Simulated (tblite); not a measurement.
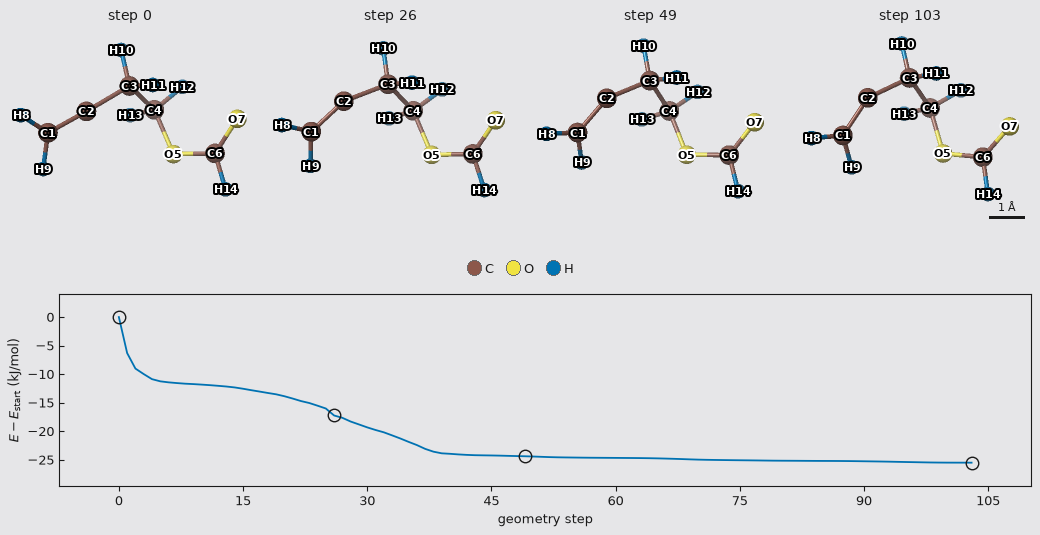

Frames of a relaxation of C5H7O2 (multiplicity 2), marked on the history of the run. The picture is a ball-and-stick view, seen from a free direction.

These are results of tblite 0.8.0, GFN2-xTB geometry optimisation, gas phase, not measurements. 

Describe the path.

The largest move after the best rigid fit is that of H9, 0.89 Å. By element the largest moves are H 0.89 Å, C 0.45 Å, O 0.32 Å. Among the contacts that change: O5–C6 1.352 → 1.321 Å, C6–O7 1.217 → 1.196 Å, C2–C3 1.474 → 1.455 Å, C4–H12 1.110 → 1.095 Å. Among the angles between lasting bonds that change: C1–C2–C3 178.3° → 142.7°, H8–C1–H9 118.9° → 114.2°, H12–C4–H13 106.0° → 110.6°. After 103 geometry steps the energy has fallen by 25.5 kJ/mol. Cost: 0.39 s on 1 thread of Arm Neoverse V2, with other jobs on the host. From step 0 to 26: C and H atoms move most (0.33 Å), energy −17.2 kJ/mol. From step 26 to 49: H9 moves most (0.44 Å), energy −7.14 kJ/mol. From step 49 to 103: H9 moves most (0.36 Å), energy −1.12 kJ/mol.

```csv
step,"E − E(0), kJ/mol"
0,0.00
1,-6.31
2,-9.02
3,-9.98
4,-10.87
5,-11.25
6,-11.43
7,-11.56
8,-11.67
9,-11.74
10,-11.83
15,-12.55
20,-13.86
25,-16.01
30,-19.32
34,-21.26
39,-23.86
44,-24.21
49,-24.38
54,-24.58
59,-24.65
64,-24.71
69,-24.92
74,-25.06
79,-25.14
83,-25.18
88,-25.22
93,-25.32
98,-25.46
103,-25.50
```
